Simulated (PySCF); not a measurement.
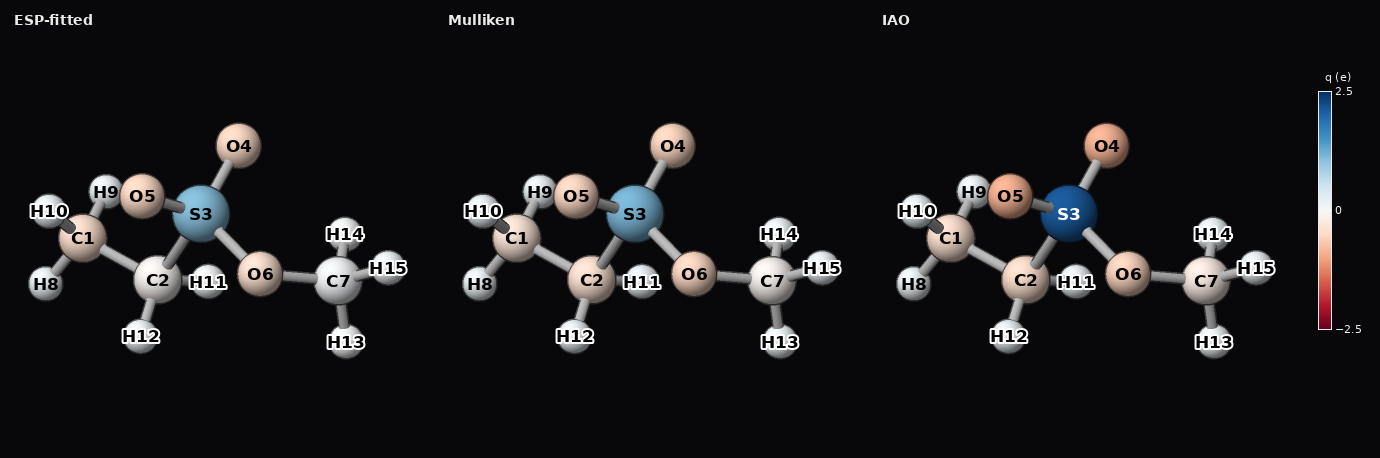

Atomic charges of one calculation by 3 schemes, on one colour scale. Geometry: a distorted geometry made from a computed GFN2-xTB structure, not a minimum. Method: PBE0/pcSseg-1 (PySCF 2.14.0).

Question. Which scheme gives the most polar picture (largest mean size of the charges)?

Answer. The IAO charges are the largest in size here, and the ESP-fitted charges the smallest.

Question. On which atom do the schemes disagree most?

Answer. On S3 (from 1.07 to 2.11 e).

List the charges (e), one line for each set of equivalent atoms.

| atom | ESP-fitted | Mulliken | IAO |
| --- | --- | --- | --- |
| C1 | −0.41 | −0.33 | −0.40 |
| C2 | −0.07 | −0.38 | −0.45 |
| S3 | 1.07 | 1.14 | 2.11 |
| O4 | −0.49 | −0.53 | −0.85 |
| O5 | −0.51 | −0.51 | −0.86 |
| O6 | −0.40 | −0.51 | −0.57 |
| C7 | 0.08 | −0.09 | −0.21 |
| H8 | 0.14 | 0.15 | 0.15 |
| H9 | 0.13 | 0.14 | 0.15 |
| H10 | 0.14 | 0.17 | 0.16 |
| H11 | 0.07 | 0.17 | 0.15 |
| H12 | 0.10 | 0.17 | 0.18 |
| H13 | 0.03 | 0.13 | 0.14 |
| H14 | 0.04 | 0.13 | 0.15 |
| H15 | 0.10 | 0.15 | 0.16 |

The PBE0/pcSseg-1 NMR shielding run behind this (15 atoms in its input) took 16 s of wall time on one thread (processor not recorded).
